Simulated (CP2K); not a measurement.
# Hexafluoroacetone: bond lengths and angles

Hexafluoroacetone (C₃OF₆), its geometry optimised with PBE in CP2K.

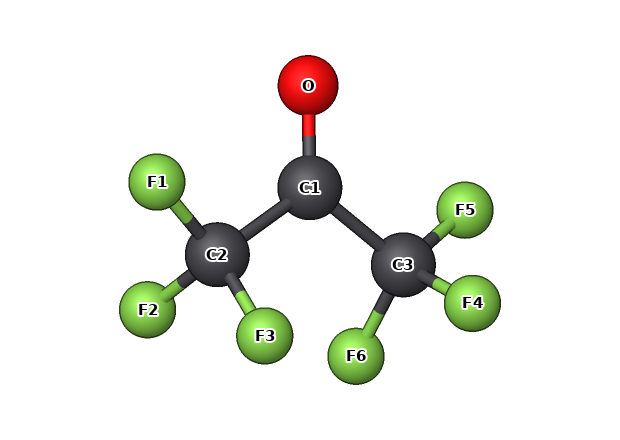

The atoms don't lie in one plane. Among the bonds the shortest is an O–C bond with 1.206 Å, the longest a C–C bond with 1.567 Å. The four neighbours of C2 form a tetrahedron. The four neighbours of C3 form a tetrahedron.

| bond | length (Å) |
| --- | --- |
| O–C1 | 1.206 |
| C1–C2 | 1.567 |
| C1–C3 | 1.564 |
| C2–F1 | 1.352 |
| C2–F2 | 1.364 |
| C2–F3 | 1.358 |
| C3–F4 | 1.364 |
| C3–F5 | 1.344 |
| C3–F6 | 1.351 |

| angle | degrees |
| --- | --- |
| O–C1–C2 | 122.3 |
| O–C1–C3 | 123.7 |
| C2–C1–C3 | 114.0 |
| C1–C2–F1 | 109.8 |
| C1–C2–F2 | 109.1 |
| C1–C2–F3 | 111.5 |
| F1–C2–F2 | 110.5 |
| F1–C2–F3 | 109.3 |
| F2–C2–F3 | 106.6 |
| C1–C3–F4 | 108.2 |
| C1–C3–F5 | 112.7 |
| C1–C3–F6 | 110.7 |
| F4–C3–F5 | 110.2 |
| F4–C3–F6 | 107.7 |
| F5–C3–F6 | 107.3 |

Measured cost: 5.9 min on 2 threads of Arm Neoverse V1, shared host (CP2K, relaxation, PBE, C3F6O, 10 atoms, basis TZV2P-MOLOPT).
